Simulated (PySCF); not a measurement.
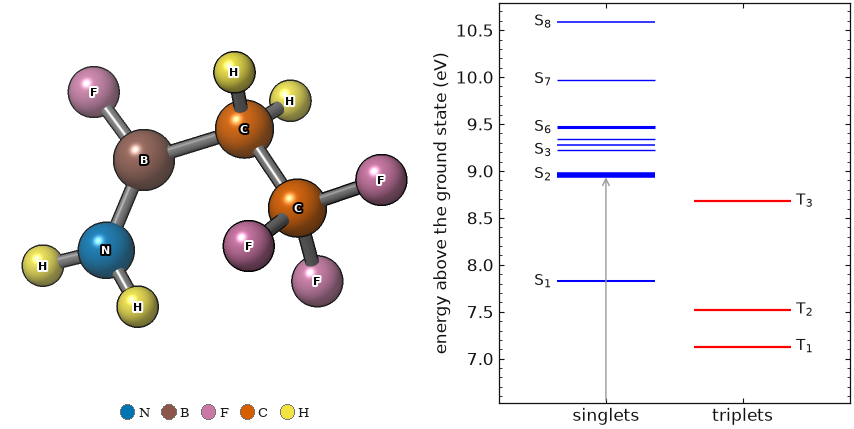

State diagram of C₂H₄BF₄N, SMILES NB(F)CC(F)(F)F. Vertical TDDFT excitations, CAM-B3LYP/def2-SVPD, PySCF, at a GFN2-xTB geometry (no frequency check), gas phase. Triplets in the Tamm-Dancoff approximation; only the lowest 8 singlets and 3 triplets were computed. Thicker singlet lines are brighter; the arrow marks the brightest. S0, at zero, lies below the range drawn.

What is the vertical gap between S1 and T1?

Answer. 0.69 eV: S1 at 7.82 eV, T1 at 7.13 eV.

What are the energy, strength and character of the state that the arrow marks?

Answer. S2 at 8.96 eV (138 nm), f = 0.229, mainly HOMO → LUMO+2 (93 %).

How many of the triplet levels drawn lie below S1?

Answer. 2 of 3 (T1 7.13 eV, T2 7.52 eV, T3 8.68 eV; S1 7.82 eV).

Known limits of this run: states above the negative HOMO energy depend on the basis; the tight-binding geometry is rougher than a DFT one and adds to the error; one conformer of a flexible molecule; core orbitals are frozen in the response.

Cost: the TDDFT CAM-B3LYP/def2-SVPD run behind this (12 atoms in its input) needed 43 s on one thread of Arm Neoverse V2, with a peak memory of 0.9 GiB. The host was shared with other jobs.
